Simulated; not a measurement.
## Single-point calculation of CeIn$_{3}$

CeIn$_{3}$ (Pm-3m, 4 atoms in the cell), computed with DFT PBE+U, scalar-relativistic, plane waves, PAW, Ueff = 3 eV on Ce f, no spin polarisation.

It belongs to a series of runs on one base structure; here: no spin polarisation. Figures and captions count atoms from 1; the log counts them from 0 in places.

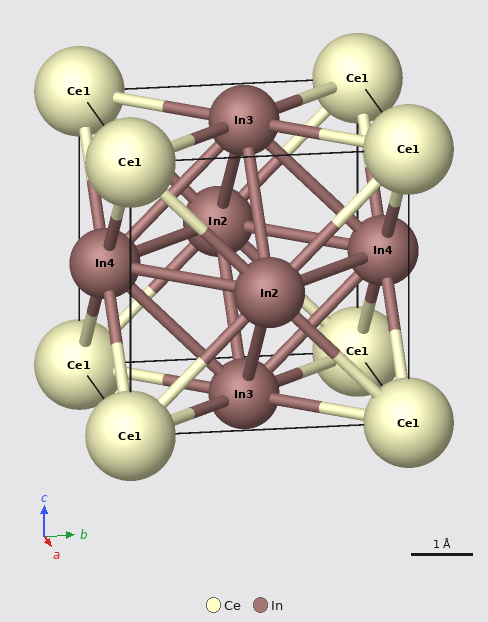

Figure 1. The structure (ball-and-stick view of the cell of the calculation, seen slightly off an axis; atoms are numbered from 1 in the order of the input). An atom can appear more than once, as a periodic image. Near neighbours in the periodic cell (some may lie outside the picture): Ce has 12 In at 3.32 Å; In has 4 Ce at 3.32 Å and 8 In at 3.32 Å.

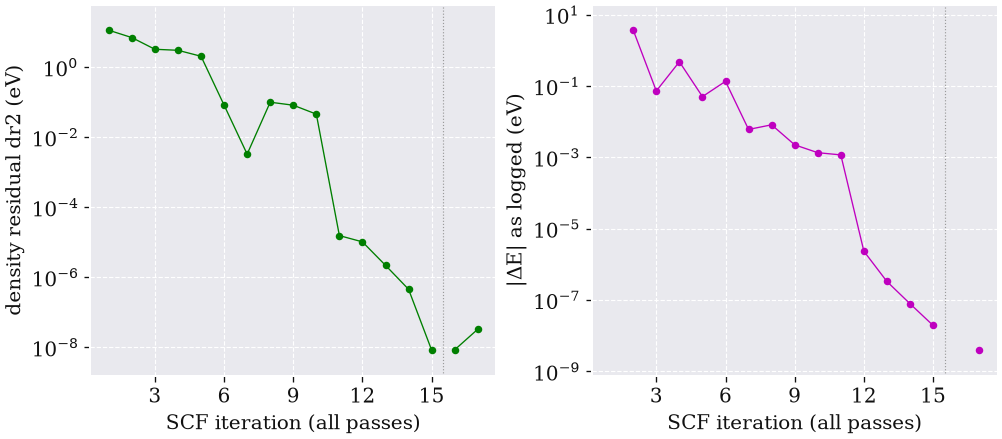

Figure 2. Convergence of the self-consistent field: density residual dr2 and size of the energy change against the SCF iteration. The dotted line parts a first SCF on fewer bands from the closing SCF on all bands, which starts from the first one's density. The passes take 15 and 2 iterations.

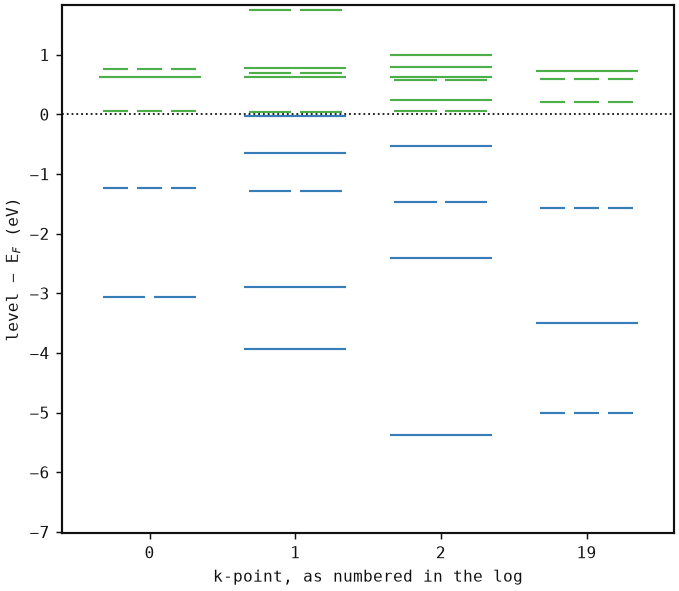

Figure 3. Kohn–Sham levels near the Fermi level (dotted) at the few k-points that the log prints; levels within 0.02 eV of each other stand side by side. The system is metallic on the full mesh.

The input and output of the run follow.

### The input
```yaml
crystal:
  lattice:
    - [4.6907377572, 0.0, 0.0]
    - [0.0, 4.6907377572, 0.0]
    - [0.0, 0.0, 4.6907377572]
  atoms:
    - { symbol: Ce, position: [0.0, 0.0, 0.0] }
    - { symbol: In, position: [0.0, 0.5, 0.5] }
    - { symbol: In, position: [0.5, 0.5, 0.0] }
    - { symbol: In, position: [0.5, 0.0, 0.5] }
basis:
  ecutwfc: 420
  ecutrho_ratio: 4
kpoints:
  mp_grid: { grid: [6, 6, 6] }
hamiltonian:
  xc: pbe
  hubbard: { sites: [{ species: Ce, l: f, u_eff: 3.0 }] }
scf:
  occupations: { method: gaussian, width: 0.05 }
output:
  forces: true
  stress: true
  eigenvalues: true
  populations: true
  hubbard: { sites: [{ species: Ce, l: f }] }
```

Launch command:
```bash
dft run input.yaml --threads 4 --pin off --max-ram 9216MiB --backend cpu --events-out ev --progress --plain --runs-dir out
```

### What the program printed
```
Ce: projections on atomic orbitals take those of the free atom [Kr 4d10] 4f1 5s2 5p6 5d1 6s2, of charge +0.00 (hamiltonian.pseudopotentials.projection_atoms); the dataset's partial waves leave at most 1.4e-5 of an orbital's norm unspanned inside its sphere
In: projections on atomic orbitals take those of the free atom [Kr] 4d10 5s2 5p1, of charge +0.00 (hamiltonian.pseudopotentials.projection_atoms); the dataset's partial waves leave at most 3.8e-6 of an orbital's norm unspanned inside its sphere
band count auto-derived: 36, from the close of a first SCF at 31 (N_el = 51.0; filled up to band 26; 31 by the electrons, moments and atoms)
Engine: dft, aarch64-unknown-linux-gnu
Pseudopotentials: kind: paw
Pseudopotential: Ce, paw, valence charge 12, recommended cutoff 420 eV (normal), Ce.paw
Pseudopotential: In, paw, valence charge 13, recommended cutoff 420 eV (normal), In.paw
Functional definition: PBE
  parameter kappa = 0.804
  parameter beta = 0.06672455060314922
  exchange = pbe_x(kappa = kappa, mu = beta*pi^2/3)
  correlation = pbe_c(beta = beta)
Crystal: 4 atoms, lattice volume = 103.210 Å³
Basis set: ecut = 420 eV, 2007 PW (Γ), exchange–correlation on 64×64×64 points (8 copies of the dense FFT grid, shifted against one another)
Bands: 31, of which v1, the nominal top of the filled ones, is band 26 counted from 1 (25 counted from 0)
Symmetry: 48 space group operations
Space group: Pm-3m (ITA 221), of the structure as read, at distance tolerance 4.7e-5 Å
k-points: 20 of 216
Non-local potential: Ce, projectors of the file, l = 0: 3, l = 1: 2, l = 2: 2, l = 3: 3
Non-local potential: In, projectors of the file, l = 0: 2, l = 1: 2, l = 2: 2, l = 3: 2
PAW form: soft (Blöchl's): semilocal exchange-correlation on the pseudo side does not see the compensation charge
PAW one-centre angular grid: Ce, 590 points (default); XC on 64 Gauss nodes
PAW one-centre angular grid: In, 590 points (default); XC on 64 Gauss nodes
Initial density: superposition of atomic densities (chi_scale 0.1, normalization cell, long waves kept (reshape's long-wave potential 0.00 eV rms))
Initial wavefunctions: pseudopotential atomic-orbital guess
Functional: x = pbe(κ = 0.804, μ = 0.2195149727645171), c = pbe(β = 0.06672455060314922)
SCF iter   1: F=—  HF=-23373.684855 eV  |F-HF|=—  |Δ(HF+E_count)|=         —  Δρ=1.34e-1  dr2=1.13e1  ethr=3.10e-3  ⟨swp⟩=7.3  Hψ=2555  notcnv=0
preconditioner: auto → Resta (q_TF=auto, 2.426 Å⁻¹)  ε∞=4.6  [insulator: Δε(μ)=0.160 eV  Ē_g=13.544 eV  σ=0.050 eV  W_gap=0.73  n_scr=26 (ndim 8)  ℏωp=25.6 eV  f_vac=0.001  D(μ)=3.28/eV (n_scr^D=26)  ε∞_Penn≈4.6]
SCF iter   2: F=—  HF=-23370.036659 eV  |F-HF|=—  |Δ(HF+E_count)|=    3.65e0  Δρ=5.96e-2  dr2=6.97e0  ethr=3.10e-3  ⟨swp⟩=7.3  Hψ=2114  notcnv=0  defer=8
preconditioner: auto → Kerker (q_TF=auto, 2.426 Å⁻¹)  [metal: Δε(μ)=0.006 eV  Ē_g=11.328 eV  σ=0.050 eV  W_gap=0.06  n_scr=26 (ndim 8)  ℏωp=25.6 eV  f_vac=0.002  D(μ)=19.33/eV (n_scr^D=340)]
SCF iter   3: F=—  HF=-23370.109175 eV  |F-HF|=—  |Δ(HF+E_count)|=   7.25e-2  Δρ=6.83e-2  dr2=3.23e0  ethr=3.10e-3  ⟨swp⟩=6.2  Hψ=2219  notcnv=0  defer=1
SCF iter   4: F=—  HF=-23369.632652 eV  |F-HF|=—  |Δ(HF+E_count)|=   4.77e-1  Δρ=4.27e-2  dr2=3.02e0  ethr=3.10e-3  ⟨swp⟩=5.1  Hψ=1854  notcnv=0  defer=8
SCF iter   5: F=—  HF=-23369.582364 eV  |F-HF|=—  |Δ(HF+E_count)|=   5.03e-2  Δρ=3.59e-2  dr2=2.04e0  ethr=3.10e-3  ⟨swp⟩=3.9  Hψ=916  notcnv=0  defer=3
SCF iter   6: F=—  HF=-23369.447251 eV  |F-HF|=—  |Δ(HF+E_count)|=   1.35e-1  Δρ=6.15e-3  dr2=8.21e-2  ethr=3.10e-3  ⟨swp⟩=3.5  Hψ=999  notcnv=0  defer=1
SCF iter   7: F=—  HF=-23369.441198 eV  |F-HF|=—  |Δ(HF+E_count)|=   6.05e-3  Δρ=1.26e-3  dr2=3.27e-3  ethr=1.61e-4  ⟨swp⟩=3.1  Hψ=869  notcnv=0
SCF iter   8: F=—  HF=-23369.449354 eV  |F-HF|=—  |Δ(HF+E_count)|=   8.16e-3  Δρ=9.02e-3  dr2=9.94e-2  ethr=6.42e-6  ⟨swp⟩=3.1  Hψ=851  notcnv=0
SCF iter   9: F=—  HF=-23369.447119 eV  |F-HF|=—  |Δ(HF+E_count)|=   2.24e-3  Δρ=7.86e-3  dr2=8.16e-2  ethr=6.42e-6  ⟨swp⟩=4.0  Hψ=1437  notcnv=0
SCF iter  10: F=—  HF=-23369.445773 eV  |F-HF|=—  |Δ(HF+E_count)|=   1.35e-3  Δρ=5.87e-3  dr2=4.54e-2  ethr=6.42e-6  ⟨swp⟩=2.6  Hψ=846  notcnv=0
SCF iter  11: F=—  HF=-23369.444604 eV  |F-HF|=—  |Δ(HF+E_count)|=   1.17e-3  Δρ=1.18e-4  dr2=1.54e-5  ethr=6.42e-6  ⟨swp⟩=3.2  Hψ=1375  notcnv=0
SCF iter  12: F=—  HF=-23369.444601 eV  |F-HF|=—  |Δ(HF+E_count)|=   2.34e-6  Δρ=9.03e-5  dr2=1.02e-5  ethr=3.02e-8  ⟨swp⟩=3.0  Hψ=1192  notcnv=0
SCF iter  13: F=—  HF=-23369.444601 eV  |F-HF|=—  |Δ(HF+E_count)|=   3.31e-7  Δρ=3.92e-5  dr2=2.18e-6  ethr=2.00e-8  ⟨swp⟩=1.4  Hψ=631  notcnv=0
SCF iter  14: F=—  HF=-23369.444601 eV  |F-HF|=—  |Δ(HF+E_count)|=   7.90e-8  Δρ=1.92e-5  dr2=4.51e-7  ethr=4.28e-9  ⟨swp⟩=1.9  Hψ=651  notcnv=0
SCF iter  15: F=-23369.444601 eV  HF=-23369.444601 eV  |F-HF|=2.71e-9  |Δ(HF+E_count)|=   1.95e-8  Δρ=2.59e-6  dr2=8.28e-9  ethr=1.96e-10  ⟨swp⟩=8.5  Hψ=3267  notcnv=0
SCF 1, on 31 bands, converged in 15 iterations: F = -23369.444601 eV; the run's SCF on all bands comes behind
  greatest PAW one-centre occupation: 0.981 electrons in one spin orbital (limit 2), on the In atom at site 3 (counted from 0), in its partial waves of l = 2
The result of the SCF on 31 bands, without a stress, told ahead of the SCF on all bands, whose result is the run's:
SCF converged after 15 iterations
Free energy (F): -23369.444601 eV
Harris-Foulkes:  -23369.444601 eV  (|F-HF|=2.71e-9)
Internal energy: -23369.425958 eV  (E = F + TS)
E sigma→0 (E₀):  -23369.435279 eV
Entropy (-TS):   -0.018643 eV (-4.661 meV/atom)
Fermi energy:    12.083168 eV
--- Per-component energies (eV) ---
  E_band       = -35.794099
  E_kinetic    = 1105.635467
  E_local      = -3495.238386  (includes V_loc(G=0)·N_el)
  E_nonlocal   = 1043.662674
  E_hartree    = 1362.416813
  E_xc         = -874.901195
  E_vxc        = -552.891089  (∫ρ·V_xc dr)
  E_hubbard    = 1.192073  (on-site DFT+U / exact-exchange correction)
  E_vhub       = 1.052317  (the Hubbard potential's part of the band-sum identity)
  E_paw        = -17933.584445  (= ΣΔE_a)
  E_vpaw       = -862.843849  (= ΣTr[D̂ρ^β])
  E_aug_tail   = 0.000077  (compensation charges beyond the density's cutoff)
  E_ewald      = -4578.609036
  E_smearing   = -0.018643  (= −TS)
  E_closure    = 0.000000  (closes the sum)
  Σ components = -23369.444601   (vs F -23369.444601, Δ=0.00e0)
--- Forces (eV/Å), atoms counted from 1 ---
  atom   1  Ce    -0.00000000    -0.00000000     0.00000000
  atom   2  In     0.00000000    -0.00000000    -0.00000000
  atom   3  In     0.00000000     0.00000000     0.00000000
  atom   4  In     0.00000000    -0.00000000     0.00000000
  max |Σ_I F_I| component: 8.11e-29 eV/Å
--- Band table (eV; the first three rows and the last of 20) ---
  k-point 0: bands = ["-23.2991", "-6.0123", "-6.0123", "-6.0123", "-2.5811", "-2.5811", "-2.5811", "-2.5795", "-2.4040", "-2.4040", "-2.2872", "-2.2872", "-2.2872", "-2.2130", "-2.2130", "-2.0572", "-2.0479", "-2.0479", "-2.0479", "3.2978", "9.0233", "9.0233", "10.8546", "10.8546", "10.8546", "12.1403", "12.1403", "12.1403", "12.7140", "12.8509", "12.8509"]
  k-point 1: bands = ["-23.2982", "-6.0486", "-6.0185", "-6.0185", "-2.5739", "-2.5515", "-2.5462", "-2.5462", "-2.3927", "-2.3816", "-2.2942", "-2.2735", "-2.2735", "-2.2292", "-2.2125", "-2.0847", "-2.0847", "-2.0744", "-2.0479", "3.5346", "8.1466", "9.1854", "10.7940", "10.7940", "11.4304", "12.0586", "12.1287", "12.1287", "12.7126", "12.7736", "12.7736"]
  k-point 2: bands = ["-23.2964", "-6.1193", "-6.0309", "-6.0309", "-2.5583", "-2.4821", "-2.4516", "-2.4516", "-2.3700", "-2.3254", "-2.3095", "-2.2768", "-2.2485", "-2.2485", "-2.2128", "-2.1806", "-2.1806", "-2.1187", "-2.0478", "4.2087", "6.7002", "9.6678", "10.6120", "10.6120", "11.5594", "12.1426", "12.1426", "12.3239", "12.6648", "12.6648", "12.7097"]
  k-point 19: bands = ["-23.2905", "-6.0841", "-6.0841", "-6.0841", "-2.4719", "-2.4719", "-2.4719", "-2.4545", "-2.4024", "-2.4024", "-2.4024", "-2.2695", "-2.2695", "-2.2695", "-2.2379", "-2.2379", "-2.0694", "-2.0694", "-2.0694", "7.0749", "7.0749", "7.0749", "8.5893", "10.5197", "10.5197", "10.5197", "12.2882", "12.2882", "12.2882", "12.6687", "12.6687"]
Bands: 36, of which v1, the nominal top of the filled ones, is band 26 counted from 1 (25 counted from 0)
Initial density: handed on by an earlier stage of this run
iter 1 solved again at ethr=3.25e-8 eV; its pass at ethr=3.10e-3 eV (dr2=1.66e-5 eV) is discarded
SCF iter   1: F=—  HF=-23369.444601 eV  |F-HF|=—  |Δ(HF+E_count)|=         —  Δρ=2.62e-6  dr2=8.43e-9  ethr=3.25e-8  ⟨swp⟩=3.7  Hψ=4995  notcnv=0
preconditioner: auto → Kerker (q_TF=auto, 2.426 Å⁻¹)  [metal: Δε(μ)=0.029 eV  Ē_g=12.951 eV  σ=0.050 eV  W_gap=0.31  n_scr=26 (ndim 8)  ℏωp=25.6 eV  f_vac=0.002  D(μ)=14.91/eV (n_scr^D=250)]
SCF iter   2: F=-23369.444601 eV  HF=-23369.444601 eV  |F-HF|=2.84e-8  |Δ(HF+E_count)|=   3.96e-9  Δρ=4.95e-6  dr2=3.26e-8  ethr=1.65e-11  ⟨swp⟩=6.8  Hψ=2931  notcnv=0
SCF 2 converged in 2 iterations: F = -23369.444601 eV  dr2 = 3.26e-8
SCF converged after 17 iterations (15 of them on 31 bands)
Free energy (F): -23369.444601 eV
Harris-Foulkes:  -23369.444601 eV  (|F-HF|=2.84e-8)
Internal energy: -23369.425959 eV  (E = F + TS)
E sigma→0 (E₀):  -23369.435280 eV
Entropy (-TS):   -0.018642 eV (-4.661 meV/atom)
Fermi energy:    12.083203 eV
--- Per-component energies (eV) ---
  E_band       = -35.792749
  E_kinetic    = 1105.635624
  E_local      = -3495.232285  (includes V_loc(G=0)·N_el)
  E_nonlocal   = 1043.657562
  E_hartree    = 1362.414274
  E_xc         = -874.901705
  E_vxc        = -552.891769  (∫ρ·V_xc dr)
  E_hubbard    = 1.191999  (on-site DFT+U / exact-exchange correction)
  E_vhub       = 1.052239  (the Hubbard potential's part of the band-sum identity)
  E_paw        = -17933.582469  (= ΣΔE_a)
  E_vpaw       = -862.841766  (= ΣTr[D̂ρ^β])
  E_aug_tail   = 0.000077  (compensation charges beyond the density's cutoff)
  E_ewald      = -4578.609036
  E_smearing   = -0.018642  (= −TS)
  E_closure    = -0.000000  (closes the sum)
  Σ components = -23369.444601   (vs F -23369.444601, Δ=0.00e0)
--- Forces (eV/Å), atoms counted from 1 ---
  atom   1  Ce    -0.00000000    -0.00000000    -0.00000000
  atom   2  In     0.00000000    -0.00000000     0.00000000
  atom   3  In     0.00000000    -0.00000000     0.00000000
  atom   4  In     0.00000000    -0.00000000     0.00000000
  max |Σ_I F_I| component: 6.86e-29 eV/Å
--- Stress (GPa, compression-positive) ---
        0.224568      -0.000000       0.000000
       -0.000000       0.224568       0.000000
        0.000000       0.000000       0.224568
  P = ⅓ Tr σ = 0.2246 GPa (2.246 kbar)
--- Band table (eV; the first three rows and the last of 20) ---
  k-point 0: bands = ["-23.2991", "-6.0122", "-6.0122", "-6.0122", "-2.5811", "-2.5811", "-2.5811", "-2.5795", "-2.4040", "-2.4040", "-2.2872", "-2.2872", "-2.2872", "-2.2130", "-2.2130", "-2.0572", "-2.0478", "-2.0478", "-2.0478", "3.2978", "9.0233", "9.0233", "10.8546", "10.8546", "10.8546", "12.1403", "12.1403", "12.1403", "12.7141", "12.8509", "12.8509", "12.8509", "13.9320", "13.9320", "13.9320", "15.4955"]
  k-point 1: bands = ["-23.2982", "-6.0486", "-6.0185", "-6.0185", "-2.5739", "-2.5515", "-2.5461", "-2.5461", "-2.3926", "-2.3815", "-2.2942", "-2.2735", "-2.2735", "-2.2292", "-2.2125", "-2.0847", "-2.0847", "-2.0744", "-2.0478", "3.5346", "8.1467", "9.1855", "10.7940", "10.7940", "11.4304", "12.0587", "12.1288", "12.1288", "12.7126", "12.7737", "12.7737", "12.8616", "13.8339", "13.8339", "13.9479", "13.9691"]
  k-point 2: bands = ["-23.2964", "-6.1193", "-6.0308", "-6.0308", "-2.5583", "-2.4821", "-2.4515", "-2.4515", "-2.3699", "-2.3254", "-2.3095", "-2.2768", "-2.2485", "-2.2485", "-2.2128", "-2.1806", "-2.1806", "-2.1187", "-2.0478", "4.2087", "6.7002", "9.6678", "10.6120", "10.6120", "11.5594", "12.1427", "12.1427", "12.3239", "12.6648", "12.6648", "12.7098", "12.8745", "13.0711", "13.9806", "14.0014", "14.0014"]
  k-point 19: bands = ["-23.2904", "-6.0840", "-6.0840", "-6.0840", "-2.4718", "-2.4718", "-2.4718", "-2.4544", "-2.4024", "-2.4024", "-2.4024", "-2.2694", "-2.2694", "-2.2694", "-2.2379", "-2.2379", "-2.0694", "-2.0694", "-2.0694", "7.0749", "7.0749", "7.0749", "8.5893", "10.5198", "10.5198", "10.5198", "12.2882", "12.2882", "12.2882", "12.6687", "12.6687", "12.6687", "12.8031", "14.9954", "14.9954", "15.3819"]
Occupation matrices written to [file]
--- Löwdin populations: 4 sites ---
  site symbol       q [e]
     0     Ce     11.9924
     1     In     12.9869
     2     In     12.9869
     3     In     12.9869
  spilling = 0.000919 (of n_electrons = 51.000000)
--- Occupation matrices: 1 shell (run DFT+U table (all-electron-ortho-atomic); ε = 2.00e-2, under-converged) ---
  Ce0 f_4F: site group Oh (m-3m)
  Ce0 f_4F -      Tr n = 0.4439  λ = 0.018 0.019 0.019 0.019 0.123 0.123 0.123  [4× z3 0.25 (T1u 0.75) T1u(0.75) | 3× z(x2-y2) 0.33 (T2u 1.00) T2u(1.00)]
  Tr n, λ and their labels are of the run-group-symmetrised matrices; stabiliser: 96 of 96 elements of G0×{1,Θ} (closed), max defect 4.8e-16 at τ = 8.3e-3
```

### File populations.tsv
```
# site	symbol	l	j	q
# orbitals = lowdin
# n_electrons = 51.000000
# spilling = 0.000919
# projection_atom_Ce: [Kr 4d10] 4f1 5s2 5p6 5d1 6s2
# projection_atom_In: [Kr] 4d10 5s2 5p1
0	Ce	0_5S	-	1.869526
0	Ce	0_6S	-	0.376872
0	Ce	1_5P	-	5.951210
0	Ce	2_5D	-	2.902829
0	Ce	3_4F	-	0.891921
1	In	0_5S	-	1.138027
1	In	1_5P	-	1.870795
1	In	2_4D	-	9.978097
2	In	0_5S	-	1.138027
2	In	1_5P	-	1.870795
2	In	2_4D	-	9.978097
3	In	0_5S	-	1.138027
3	In	1_5P	-	1.870795
3	In	2_4D	-	9.978097
```

### Summary

- outcome: converged
- space group (tolerance 0.01 Å): Pm-3m (221)
- electrons treated: 51
- free energy: −23369.4446 eV
- Fermi energy: 12.083 eV
- gap on the k-point mesh: none (metallic)
- pressure: 0.22 GPa
- largest force (length of the vector): under 0.001 eV/Å
- hardware: 4 threads of Arm Neoverse V1, 24 GiB of memory available, shared host
- wall time: 4.3 s (CPU time 16 s)
- peak memory: 0.5 GiB

### Notes

The f shell of Ce is treated without spin polarisation or localised f states, so volume, moduli and energies can differ much from those of the real material. DFT+U on an f shell has many self-consistent states, and spin–orbit coupling is left out here.
